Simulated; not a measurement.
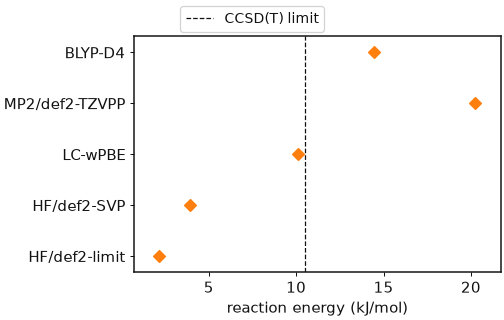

Electronic reaction energy of CH₅BClGaO (B[CH](Cl)[GaH][OH]) + H₂ ([H][H]) → CH₅BClGa (B[CH](Cl)[GaH2]) + H₂O (O) (SMILES in brackets) at several levels (functionals in def2-TZVPP unless a basis is named), isolated molecules at PBE0-D4 triple-zeta geometries, minima by their frequencies, no zero-point or thermal terms. The line is frozen-core CCSD(T) at the basis limit (MP2 extrapolated from triple and quadruple zeta, plus CCSD(T) less MP2 in a smaller set). No dispersion term is added to LC-wPBE. The distance of MP2/def2-TZVPP and HF/def2-SVP to the limit includes basis error.

What range do the values span, the line included?

Answer. From 2.2 kJ/mol (HF/def2-limit) to 20.3 kJ/mol (MP2/def2-TZVPP).

Which level comes closest to the line (CCSD(T) limit), and which misses most?

Answer. Closest LC-wPBE (10.1 kJ/mol), against 10.5 kJ/mol; farthest MP2/def2-TZVPP (20.3 kJ/mol).

Caveats: no scalar relativity up to krypton; outer-core shells are correlated without core-valence functions, which makes the correlated values less sure; one conformer of each flexible molecule.
